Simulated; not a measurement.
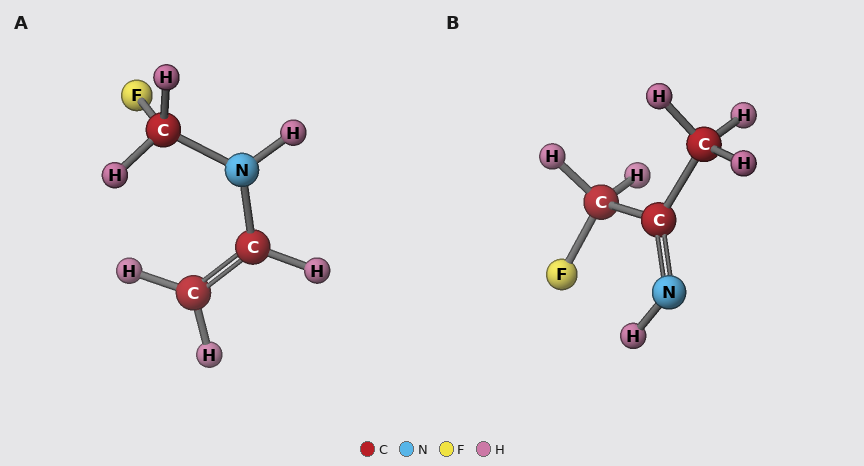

2 stationary structures of one formula. Geometries: PBE0-D4/def2-TZVP. Electronic energies: PBE0-D4/def2-TZVPP, without zero-point energy. No frequency run is at hand to confirm each as a minimum. Each is one conformer, not always the lowest.

Rank them by energy, lowest first.

Answer. B is lowest; A lies 5.1 kcal/mol above it. A is `C=CNCF`, B is `[H]/N=C(/C)CF`.

Give E(B) − E(A) in kcal/mol at these levels too: PBE0-D4/def2-TZVPP; r2SCAN-D4/def2-TZVPP; ωB97M-V/def2-TZVPP; B3LYP-D4/def2-TZVPP; PBE-D4/def2-TZVPP; PBE0-D4/def2-TZVP; CCSD(T)/CBS (MP2 limit from def2-TZVPP and def2-QZVPP plus CCSD(T) − MP2); RHF-MP2 (frozen core)/def2-QZVPP.

| level | E(B) − E(A) (kcal/mol) |
| --- | --- |
| PBE0-D4/def2-TZVPP | −5.1 |
| r2SCAN-D4/def2-TZVPP | −5.4 |
| ωB97M-V/def2-TZVPP | −5.8 |
| B3LYP-D4/def2-TZVPP | −4.7 |
| PBE-D4/def2-TZVPP | −4.7 |
| PBE0-D4/def2-TZVP | −5.2 |
| CCSD(T)/CBS (MP2 limit from def2-TZVPP and def2-QZVPP plus CCSD(T) − MP2) | −6.3 |
| RHF-MP2 (frozen core)/def2-QZVPP | −5.9 |

Run times: 14 of the runs behind this (inputs of 11 atoms) took 1.9 to 19 s of wall time each (median 3.5 s), on 4 threads of Arm Neoverse V2. The hosts were shared, and the program was a development build.
